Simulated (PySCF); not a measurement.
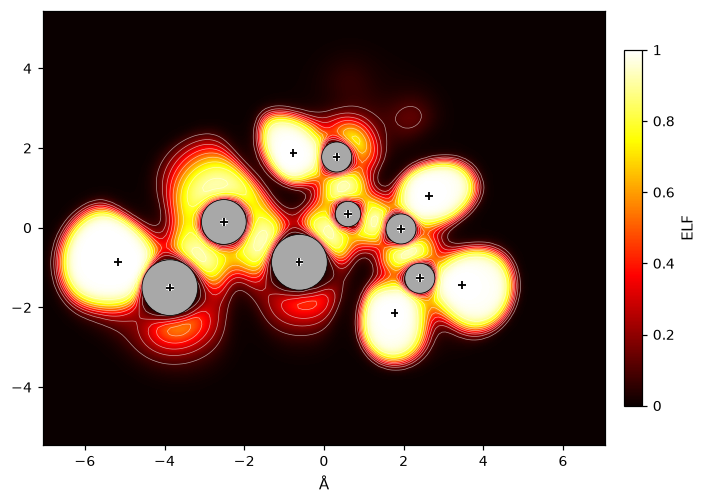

The ELF on a plane through atoms (crosses mark nuclei in the plane; grey discs cover the cores).

These are results of PBE0/pcSseg-1, SCF density, gas phase, non-relativistic in PySCF, not measurements.

Candidates:
A. C₇H₁₀OSSi (SMILES C=C1C=C(O[SiH3])/C1=C/SC)
B. C₅H₁₅NSSi₂ (SMILES C=CN([SiH2]S[SiH3])C(C)C)
C. C₄H₁₃FN₂Si₂

Which candidate gave the map?

Answer. Candidate B: C₅H₁₅NSSi₂ on the plane of atoms C2, C1 and H10, which holds C, N, Si, S and H. C–C (1.33 Å): the ELF peaks at about 0.95 between the atoms: a short, multiple covalent bond. C–N (1.38 Å): the ELF peaks at about 0.90 between the atoms (localised, covalent bonding).

Time and hardware: 3 timed runs behind this (PBE0/pcSseg-1 NMR shielding) took 73 s to 2.1 min of wall time each, on one thread of Arm Neoverse N1 or Arm Neoverse V1. Shared hosts.
